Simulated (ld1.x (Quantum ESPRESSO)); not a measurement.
**An ultrasoft potential for Fe, from input to tests**

Do these settings give a usable potential? It is generated, then checked for transferability, scattering, ghosts and hardness.

Program: ld1.x (Quantum ESPRESSO) 7.5. Reference atom: PBE, scalar-relativistic, spherical and spin-unpolarised. All values are calculated.

### Step 1. Settings

The settings as typed:

```
element                 : iron (Fe, Z = 26)
type                    : ultrasoft
frozen core             : [Ne] 3s2
valence charge          : 14
reference configuration : 3p6 3d6 4s1.75 4p0 (charge +0.25)
partial waves           : 4s (bound): rcut 2.10, rcutus 4.04 bohr; 4s channel at -0.15 Ry: rcut 2.10, rcutus 4.04 bohr; 3p (bound): rcut 1.65, rcutus 1.80 bohr; 4p (bound, empty): rcut 1.65, rcutus 1.80 bohr; 3d (bound): rcut 1.25, rcutus 1.35 bohr; 3d channel at 2.3 Ry: rcut 1.25, rcutus 1.35 bohr
local potential         : all-electron potential smoothed inside 2.10 bohr (lloc = -2)
core correction         : Bessel-smoothed model core, default radius (core density twice the valence density)
augmentation charge     : PSQ, inside the norm-conserving radii
```

### Step 2. Generation

Fe.in

```
 &input
   title='Fe', zed=26., rel=1, dft='PBE', iswitch=3,
   config='[Ar] 3d6 4s1.75 4p0',
   nld=3, rlderiv=4.40, eminld=-7.0, emaxld=5.0, deld=0.02
 /
 &inputp
   pseudotype=3, tm=.true., lloc=-2, rcloc=2.10,
   nlcc=.true., new_core_ps=.true.,
   which_augfun='PSQ', rmatch_augfun_nc=.true.,
   file_pseudopw='Fe.UPF', file_wfcaegen='ae.wfc', file_wfcncgen='nc.wfc', file_beta='beta', file_chi='chi', file_wfcusgen='us.wfc'
 /
6
4S  1  0   1.75   0.00  2.10  4.04  0.0
4S  1  0   0.00  -0.15  2.10  4.04  0.0
3P  2  1   6.00   0.00  1.65  1.80  0.0
4P  3  1   0.00   0.00  1.65  1.80  0.0
3D  3  2   6.00   0.00  1.25  1.35  0.0
3D  3  2   0.00   2.30  1.25  1.35  0.0
 &test
   configts(1)='3p6 3d6 4s1.75 4p0'
 /
```

Command:

```sh
$ ld1.x < Fe.in > Fe.out
```

Output in Fe.out (without the banner and most projector matrices):

```text
     Program LD1 v.7.5
     --------------------------- All-electron run ----------------------------

     Fe
     scalar relativistic calculation

     atomic number is 26.00
     dft =PBE   lsd =0 sic =0 latt =0  beta=0.20 tr2=1.0E-14
     Exchange-correlation= PBE
                           (   1   4   3   4   0   0   0)
     mesh =1191 r(mesh) = 101.18024 a.u. xmin = -7.00 dx = 0.01250
     1 Ry =  13.60569312 eV, c = 137.03599908

     n l     nl                  e(Ry)          e(Ha)          e(eV)
     1 0     1S 1( 2.00)      -514.5578      -257.2789     -7000.9160
     2 0     2S 1( 2.00)       -60.3923       -30.1962      -821.6793
     2 1     2P 1( 6.00)       -51.4792       -25.7396      -700.4100
     3 0     3S 1( 2.00)        -7.0558        -3.5279       -95.9995
     3 1     3P 1( 6.00)        -4.5590        -2.2795       -62.0283
     3 2     3D 1( 6.00)        -0.6964        -0.3482        -9.4755
     4 0     4S 1( 1.75)        -0.5113        -0.2557        -6.9572
     4 1     4P 1( 0.00)        -0.1988        -0.0994        -2.7050

     final scf error:  1.1E-15 reached in  32 iterations

     Etot =   -2544.789901 Ry,   -1272.394950 Ha,  -34623.630453 eV

     Ekin =    2575.233709 Ry,    1287.616854 Ha,   35037.839564 eV
     Encl =   -6081.518629 Ry,   -3040.759314 Ha,  -82743.276183 eV
     Eh   =    1072.496312 Ry,     536.248156 Ha,   14592.055703 eV
     Exc  =    -111.001294 Ry,     -55.500647 Ha,   -1510.249537 eV

     normalization and overlap integrals

     s(1S/1S) =  1.000000  <r> =   0.0585  <r2> =    0.0046  r(max) =   0.0385
     s(2S/2S) =  1.000000  <r> =   0.2669  <r2> =    0.0841  r(max) =   0.2213
     s(2P/2P) =  1.000000  <r> =   0.2355  <r2> =    0.0682  r(max) =   0.1790
     s(3S/3S) =  1.000000  <r> =   0.8107  <r2> =    0.7589  r(max) =   0.6990
     s(3P/3P) =  1.000000  <r> =   0.8578  <r2> =    0.8686  r(max) =   0.7167
     s(3D/3D) =  1.000000  <r> =   1.1340  <r2> =    1.7329  r(max) =   0.7078
     s(4S/4S) =  1.000000  <r> =   2.9073  <r2> =    9.7988  r(max) =   2.3795
     s(4P/4P) =  1.000000  <r> =   4.0689  <r2> =   19.6076  r(max) =   3.1721

     ------------------------ End of All-electron run ------------------------

     --------------------- Generating US pseudopotential ---------------------

      Generating local potential from pseudized AE potential:
      Matching radius rcloc =   2.1000
      Enforcing V''(0)=0 (lloc=-2)

      Local pseudo, rcloc= 2.100 Estimated cut-off energy=     7.30 Ry

      Computing core charge for nlcc:

       r > 0.40 : true rho core
      Core charge pseudized with two Bessel functions
      Integrated core pseudo-charge :   8.74
      Wfc-us  4S rcutus= 4.022  Estimated cut-off energy=     3.16 Ry
      Wfc-us  4S rcutus= 4.022  Estimated cut-off energy=     5.54 Ry
      Wfc-us  3P rcutus= 1.807  Estimated cut-off energy=    26.78 Ry
      Wfc-us  4P rcutus= 1.807  Estimated cut-off energy=    50.82 Ry
      Wfc-us  3D rcutus= 1.339  Estimated cut-off energy=    64.24 Ry
      Wfc-us  3D rcutus= 1.339  Estimated cut-off energy=   109.62 Ry

     Q pseudized with Bessel functions
     Expected ecutrho=     278.9784 due to l1=  2   l2=  2

     ------------------- End of pseudopotential generation -------------------

     [... the all-electron block is printed once more ...]


     Computing logarithmic derivative in   4.41794
     Computing logarithmic derivative in   4.41794
     Computing the partial wave expansion
     R is outside the sphere for l=    0 j= 0.00
     R is outside the sphere for l=    0 j= 0.00
     R is outside the sphere for l=    1 j= 0.00
     R is outside the sphere for l=    1 j= 0.00
     R is outside the sphere for l=    2 j= 0.00
     R is outside the sphere for l=    2 j= 0.00

     ---------------------- Testing the pseudopotential ----------------------

     Fe
     scalar relativistic calculation

     atomic number is 26.00   valence charge is 14.00
     dft =PBE   lsd =0 sic =0 latt =0  beta=0.20 tr2=1.0E-14
     mesh =1191 r(mesh) = 101.18024 xmin = -7.00 dx = 0.01250

     n l     nl             e AE (Ry)        e PS (Ry)    De AE-PS (Ry)
     2 1     3P   1( 6.00)       -4.55900       -4.55900       -0.00000
     3 2     3D   1( 6.00)       -0.69644       -0.69644        0.00000
     1 0     4S   1( 1.75)       -0.51134       -0.51134        0.00000
     3 1     4P   1( 0.00)       -0.19881       -0.19881       -0.00000

     eps = 1.6E-16  iter =  4

     Etot =   -2544.789901 Ry,   -1272.394950 Ha,  -34623.630453 eV
     Etotps =  -219.735360 Ry,    -109.867680 Ha,   -2989.651878 eV

     Ekin =      43.318656 Ry,      21.659328 Ha,     589.380338 eV
     Encl =    -315.877760 Ry,    -157.938880 Ha,   -4297.735867 eV
     Ehrt =     155.084633 Ry,      77.542317 Ha,    2110.033925 eV
     Ecxc =     -63.729942 Ry,     -31.864971 Ha,    -867.090034 eV
     (Ecc =     -36.559843 Ry,     -18.279921 Ha,    -497.422002 eV)
     Epseu=     -38.530947 Ry,     -19.265473 Ha,    -524.240240 eV

     ---------------------- End of pseudopotential test ----------------------
```

Run time: 1.5 s. Hardware: 1 thread of Neoverse-V1, shared host. This counts the later configuration tests of the new file too.

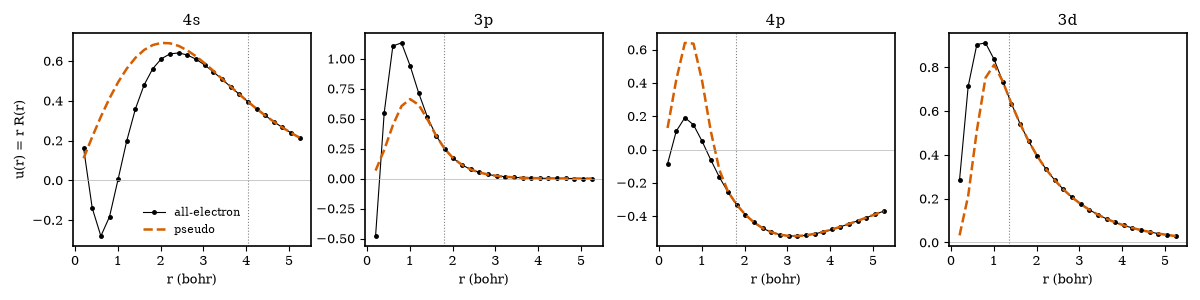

Bound waves of the atom and their pseudo partners (4s, 3p, 4p, 3d), with the matching radii dotted. The curves join 26 sampled radii, too few to resolve the innermost nodes.

### Step 3. Testing the new file in other configurations

Fe.test.in

```
 &input
   title='Fe', zed=26., rel=1, dft='PBE', iswitch=2,
   config='[Ar] 3d6 4s1.75 4p0'
 /
 &test
   file_pseudo='Fe.UPF', nconf=8,
   configts(1)='3p6 3d6 4s1.75 4p0',
   configts(2)='3p6 3d6 4s2 4p0',
   configts(3)='3p6 3d6 4s1 4p0',
   configts(4)='3p6 3d6 4s0 4p0',
   configts(5)='3p6 3d6 4s0 4p2',
   configts(6)='3p6 3d6 4s0 4p1',
   configts(7)='3p6 3d5 4s2 4p1',
   configts(8)='3p6 3d7 4s1 4p0'
 /
```

Command:

```sh
$ ld1.x < Fe.test.in > Fe.test.out
```

Fe.test.out, the pseudopotential blocks, each with the warnings that came before it:

```text
     ---------------------- Testing the pseudopotential ----------------------

     Fe
     scalar relativistic calculation

     atomic number is 26.00   valence charge is 14.00
     dft =PBE   lsd =0 sic =0 latt =0  beta=0.20 tr2=1.0E-14
     mesh =1191 r(mesh) = 101.18024 xmin = -7.00 dx = 0.01250

     n l     nl             e AE (Ry)        e PS (Ry)    De AE-PS (Ry)
     2 1     3P   1( 6.00)       -4.55900       -4.55900       -0.00000
     3 2     3D   1( 6.00)       -0.69644       -0.69644        0.00000
     1 0     4S   1( 1.75)       -0.51134       -0.51134        0.00000
     3 1     4P   1( 0.00)       -0.19881       -0.19881       -0.00000

     eps = 1.6E-16  iter =  4

     Etot =   -2544.789901 Ry,   -1272.394950 Ha,  -34623.630453 eV
     Etotps =  -219.735360 Ry,    -109.867680 Ha,   -2989.651878 eV

     Ekin =      43.318656 Ry,      21.659328 Ha,     589.380338 eV
     Encl =    -315.877760 Ry,    -157.938880 Ha,   -4297.735867 eV
     Ehrt =     155.084633 Ry,      77.542317 Ha,    2110.033925 eV
     Ecxc =     -63.729942 Ry,     -31.864971 Ha,    -867.090034 eV
     (Ecc =     -36.559843 Ry,     -18.279921 Ha,    -497.422002 eV)
     Epseu=     -38.530947 Ry,     -19.265473 Ha,    -524.240240 eV

     ---------------------- End of pseudopotential test ----------------------

     ---------------------- Testing the pseudopotential ----------------------

     Fe
     [...]
     n l     nl             e AE (Ry)        e PS (Ry)    De AE-PS (Ry)
     2 1     3P   1( 6.00)       -4.41305       -4.41447        0.00142
     3 2     3D   1( 6.00)       -0.55159       -0.55267        0.00108
     1 0     4S   1( 2.00)       -0.38894       -0.38883       -0.00011
     3 1     4P   1( 0.00)       -0.09741       -0.09712       -0.00029

     eps = 2.1E-15  iter =  9

     Etot =   -2544.902313 Ry,   -1272.451157 Ha,  -34625.159902 eV
     Etotps =  -219.847771 Ry,    -109.923886 Ha,   -2991.181309 eV
     dEtot_ae =      -0.112412 Ry
     dEtot_ps =      -0.112411 Ry,   Delta E=      -0.000001 Ry

     [...]
     ---------------------- End of pseudopotential test ----------------------

     ---------------------- Testing the pseudopotential ----------------------

     Fe
     [...]
     n l     nl             e AE (Ry)        e PS (Ry)    De AE-PS (Ry)
     2 1     3P   1( 6.00)       -5.04068       -5.03522       -0.00546  !
     3 2     3D   1( 6.00)       -1.17273       -1.16868       -0.00405
     1 0     4S   1( 1.00)       -0.90612       -0.90752        0.00140
     3 1     4P   1( 0.00)       -0.53939       -0.54235        0.00296

     eps = 6.6E-15  iter = 11

     Etot =   -2544.260749 Ry,   -1272.130374 Ha,  -34616.430970 eV
     Etotps =  -219.205759 Ry,    -109.602879 Ha,   -2982.446284 eV
     dEtot_ae =       0.529152 Ry
     dEtot_ps =       0.529601 Ry,   Delta E=      -0.000449 Ry

     [...]
     ---------------------- End of pseudopotential test ----------------------

     BEWARE! Errors in PS-KS equations
     Warning: n=1, l=0 expected 0 nodes, found 5
     Warning: n=2, l=1 expected 0 nodes, found 1
     Warning: n=3, l=1 expected 1 nodes, found 2
     ---------------------- Testing the pseudopotential ----------------------

     Fe
     [...]
     n l     nl             e AE (Ry)        e PS (Ry)    De AE-PS (Ry)
     2 1     3P   1( 6.00)       -5.77068       -5.72988       -0.04080  !
     3 2     3D   1( 6.00)       -1.89018       -1.88997       -0.00022
     1 0     4S   1( 0.00)       -1.48462       -1.48462        0.00000
     3 1     4P   1( 0.00)       -1.05088       -1.05088        0.00000

     eps = 4.2E-16  iter = 16

     Etot =   -2543.069838 Ry,   -1271.534919 Ha,  -34600.227810 eV
     Etotps =   -82.278896 Ry,     -41.139448 Ha,   -1119.461410 eV
     dEtot_ae =       1.720063 Ry
     dEtot_ps =     137.456464 Ry,   Delta E=    -135.736402 Ry

     [...]
     ---------------------- End of pseudopotential test ----------------------
```

5 tests gave no usable energy difference (3p6 3d6 4s0 4p0; 3p6 3d6 4s0 4p2; 3p6 3d6 4s0 4p1; 3p6 3d5 4s2 4p1; others); the test run stopped with "negative rho".

The tests as a table, with energies relative to 3p6 3d6 4s1.75 4p0.

```tsv
valence configuration	charge	ΔE all-electron (eV)	error AE − PS (meV)
3p6 3d6 4s2 4p0	0	-1.529	0.0
3p6 3d6 4s1 4p0	+1	7.199	-6.1
```

### Step 4. Does it scatter like the atom?

Taken from the files of the generation run. The phase is arctan(r·u′/u) with u = r·R, unwrapped, with energies in Ry. A pole is an energy at which the radial function vanishes at the test radius. The pseudo phase is shifted by a multiple of π to meet the all-electron one at the reference energy. Levels narrower than the energy grid can be missing from the poles. Left out: s, where the overlap operator is not positive , so their phases aren't trusted. The last column is the largest difference on the grid between −1 and +1 Ry.

```tsv
channel	radius (bohr)	reference (Ry)	poles AE	poles PS	window around the reference with phases within 0.05 rad (Ry)	largest difference near zero (rad)
p	4.42	-0.20	0.15, 2.50	0.15, 2.50	below 4.0	0.000
d	4.42	-0.70	-0.68, 1.03, 3.54	-0.68, 1.03, 3.54	the whole range	0.001
```

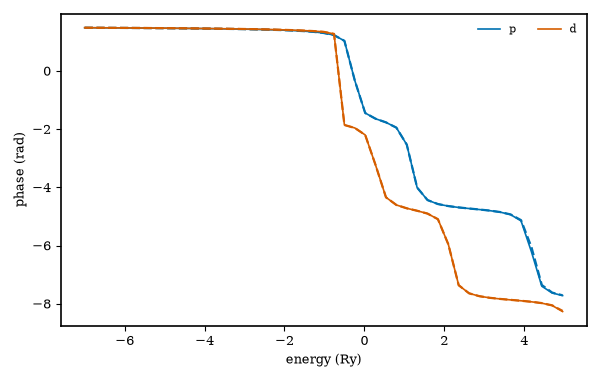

Phases by channel: all-electron solid, pseudo dashed.

### Step 5. Plane-wave convergence, by spherical Bessel functions

A separate test, outside the generator: the pseudo-atom's Hamiltonian at the reference potential is diagonalised in spherical Bessel functions j_l(qr) that vanish at 20 bohr, with q² up to the cutoff.

No cutoffs are read. The overlap operator is not positive in s (lowest eigenvalue -0.171), so the test is not defined there. The ghost test is not conclusive.

### Step 6. Results

| quantity | value |
| --- | --- |
| cutoffs | not determined |
| bound ghosts | not determined |
| largest test error (AE − PS) | -6.1 meV, for 3p6 3d6 4s1 4p0 (5 tests unsolved) |
| largest phase difference near zero energy, channels read | 0.001 rad |
| lowest eigenvalue of the overlap (Bessel basis) | -0.171 (s) |
| density cutoff estimated by the generator | 279 Ry |

The overlap operator is not positive definite in s, so a plane-wave run would break down once the basis is large enough. By total energies transferability is good where solved: the largest error is 6.1 meV on 7.2 eV, for 3p6 3d6 4s1 4p0. The test run broke off, so later configurations gave nothing; the verdict rests on few tests. No cutoffs are read. Ghosts could not be judged. Near zero energy the phases of the channels with partial waves that could be evaluated agree within 0.001 rad. These are tests on the free atom; a crystal test is still owed.
